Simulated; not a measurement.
```sh
dft run in.yaml --threads 4 --pin off --events-out ev --progress --plain --max-ram 9574MiB
```

```yaml
crystal:
  periodic: [false, false, false]
  atoms:
    - {symbol: Si, position_ang: [0.436311, 0.197680, -0.085229]}
    - {symbol: C, position_ang: [0.554549, -1.651647, -0.361014]}
    - {symbol: H, position_ang: [1.776393, 0.805029, -0.347000]}
    - {symbol: C, position_ang: [-0.048572, 0.562092, 1.687382]}
    - {symbol: C, position_ang: [-0.803776, 0.954539, -1.268193]}
    - {symbol: H, position_ang: [0.854379, -1.878913, -1.387108]}
    - {symbol: H, position_ang: [1.288822, -2.104240, 0.310118]}
    - {symbol: H, position_ang: [-0.409208, -2.135359, -0.178538]}
    - {symbol: H, position_ang: [-1.027755, 0.133809, 1.919538]}
    - {symbol: H, position_ang: [-0.102585, 1.638607, 1.868065]}
    - {symbol: H, position_ang: [0.675954, 0.141064, 2.388977]}
    - {symbol: H, position_ang: [-0.523028, 0.766296, -2.307511]}
    - {symbol: H, position_ang: [-1.800896, 0.534366, -1.109045]}
    - {symbol: H, position_ang: [-0.870489, 2.036676, -1.130442]}
basis:
  gaussian: {orbitals: "def2-QZVPP.json"}
correlation: {method: mp2}
```

Describe the molecule in this file.

Formula C₃H₁₀Si. This geometry has C3v symmetry. Coordination: 1 Si tetrahedral; 3 C tetrahedral.

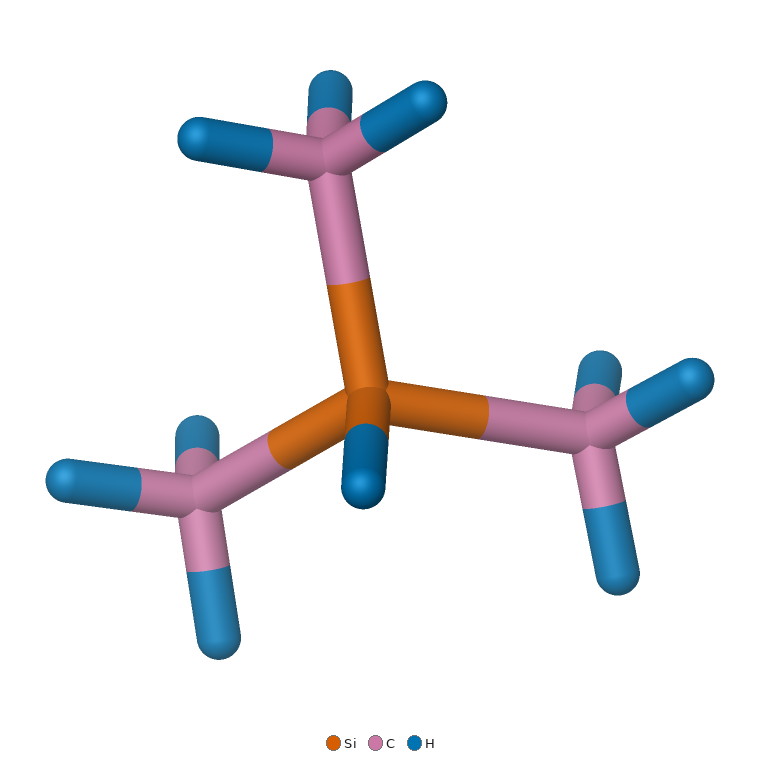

Time and hardware: the MP2/def2-QZVPP run behind this (14 atoms in its input) took 27 s (wall time) on 4 threads of Arm Neoverse V1. The host was shared with other jobs. The program was a development build.
